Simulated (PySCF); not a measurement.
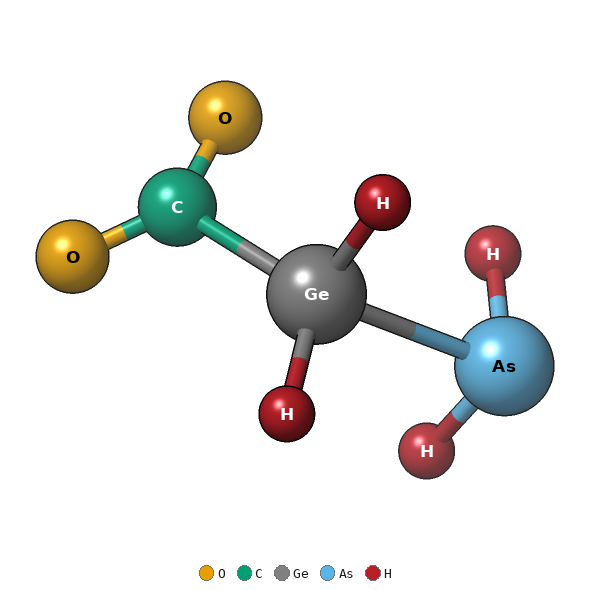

A ball-and-stick model of a molecule.

State: charge −1, singlet. The computed structure is the end point of a PBE0-D3(BJ)/def2-SVP optimisation. No frequency run is at hand to confirm it as a minimum.

Description:

It has 9 atoms: 1 carbon, 4 hydrogen, 1 arsenic, 1 germanium and 2 oxygen (CH4AsGeO2(-)). As SMILES it reads `O=[C]([O-])[GeH2][AsH2]`. Coordination: 1 C trigonal planar; 1 Ge tetrahedral; 1 As trigonal pyramidal.

The parts below concern this one geometry. Atoms keep their numbers from picture to picture.

Shape

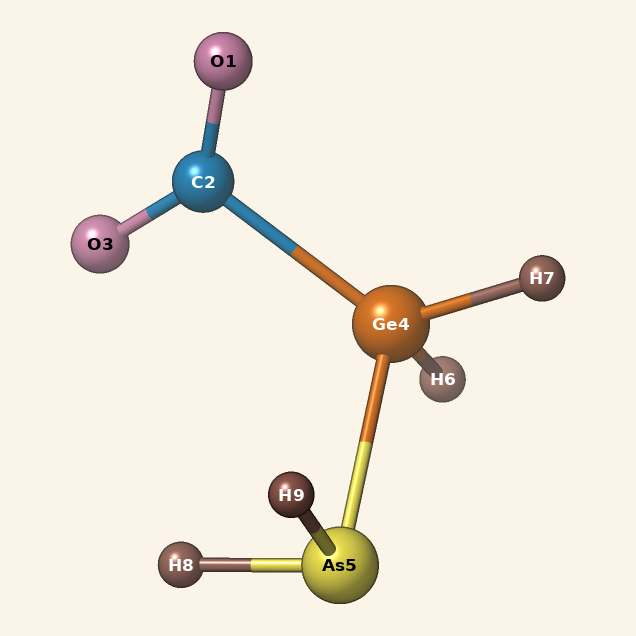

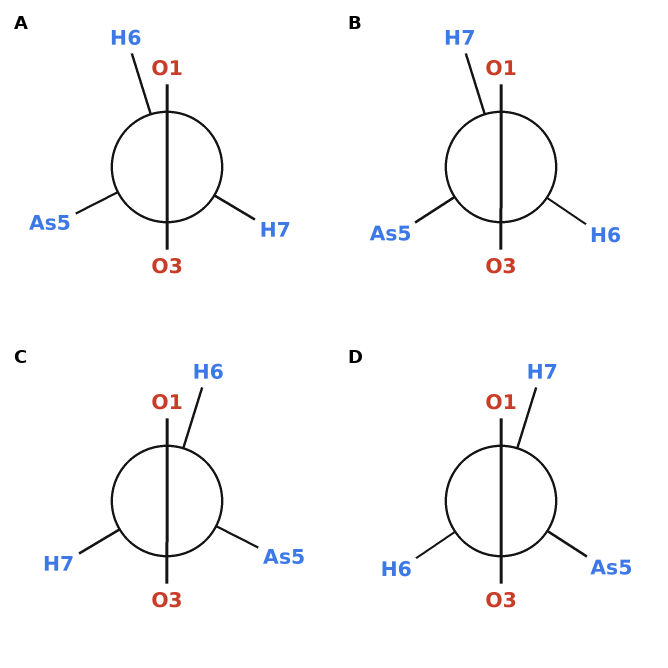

Depth is shown by fading: the farther an atom, the more it takes the colour of the background. Bonds that would overlap in a projection are set slightly apart. No frequency run is at hand to confirm it as a minimum.

Question: Which Newman projection shows the view along C2–Ge4, with C2 in front?

Answer: D. The torsion angle O1–C2–Ge4–As5 is 123°, anticlinal.

Quadrupole coupling

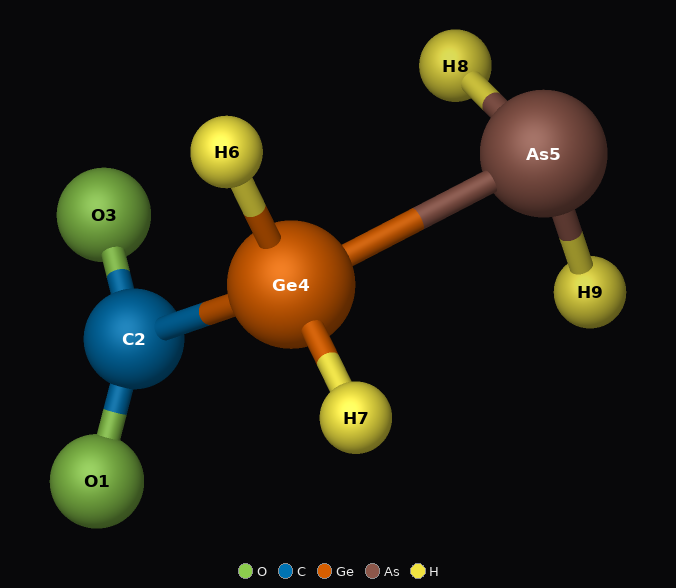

No frequency run is at hand to confirm it as a minimum. Electric field gradients from the ground-state density, PBE0/pcSseg-1 in dimethylsulfoxide (IEF-PCM) (PySCF 2.14.0), non-relativistic apart from any core potentials.

Give the largest field-gradient component, the quadrupole coupling constant and the asymmetry for 17O at O1 (Q = −25.6 mb), 17O at O3 (Q = −25.6 mb), 73Ge at Ge4 (Q = −196 mb), 75As at As5 (Q = 314 mb).

```
atom  V_zz (a.u.)  e²qQ/h (MHz)     η
  O1       −1.242          7.47  0.43
  O3       −1.176          7.08  0.50
 Ge4       −0.969          44.6  0.98
 As5       −1.864        −137.5  0.58
```

Bond orders

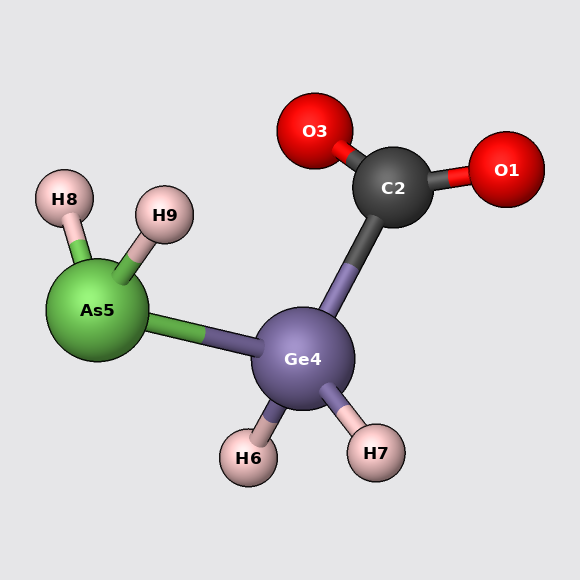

Every bond is drawn as one stick. No frequency run is at hand to confirm it as a minimum. Computed with PBE0/pcSseg-1 in dimethylsulfoxide (IEF-PCM) (PySCF 2.14.0).

List the Mayer bond orders of O1–C2, C2–O3, C2–Ge4, Ge4–As5, Ge4–H6, Ge4–H7, As5–H8, As5–H9.

```
   bond  Mayer order  length (Å)
  O1–C2         1.72       1.222
  C2–O3         1.69       1.225
 C2–Ge4         0.77       2.124
Ge4–As5         0.94       2.468
 Ge4–H6         0.92       1.570
 Ge4–H7         0.90       1.573
 As5–H8         0.94       1.527
 As5–H9         0.94       1.530
```

NMR shielding

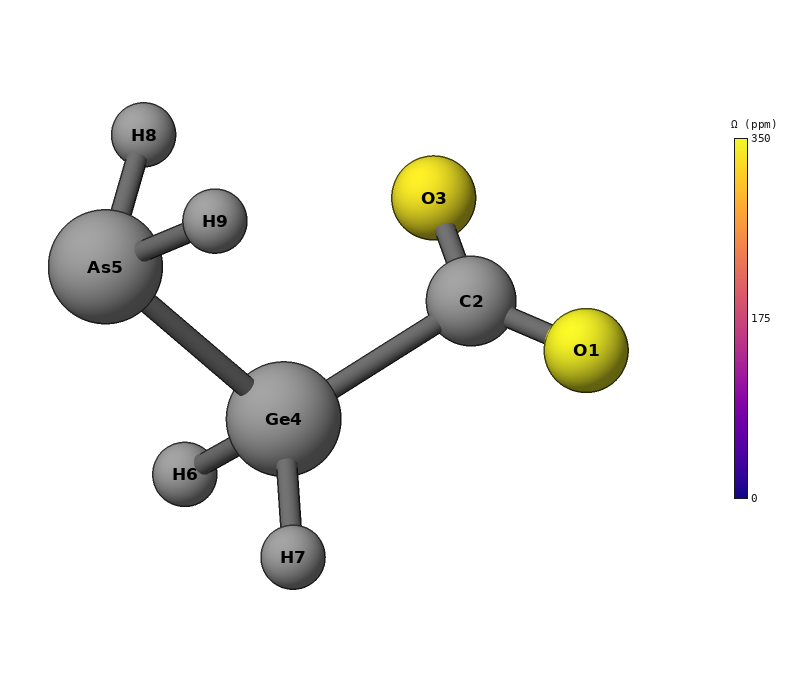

The O atoms are coloured by the span of their shielding tensor. No frequency run is at hand to confirm it as a minimum. Properties computed with GIAO PBE0/pcSseg-1 NMR shielding, non-relativistic, IEF-PCM methanol (PySCF 2.14.0). Principal shieldings σ11 ≤ σ22 ≤ σ33, span Ω = σ33 − σ11, skew κ = 3(σiso − σ22)/Ω.

Give the shielding tensors of the O atoms.

```tsv
atom	σ11	σ22	σ33	σiso	Ω	κ
O1	−255.5	5.4	87.4	−54.2	342.9	−0.52
O3	−229.8	22.0	105.6	−34.1	335.4	−0.50
```

Shieldings and span in ppm.

Wall-clock times with 9 atoms in the input: PBE0/pcSseg-1 NMR shielding (2 runs), 13 to 15 s each; PBE0-D3(BJ)/def2-SVP geometry optimisation, 2.7 min. They ran on one thread of AMD EPYC 7B13. This isn't a like-for-like benchmark. The hosts were shared, so the times are rough.
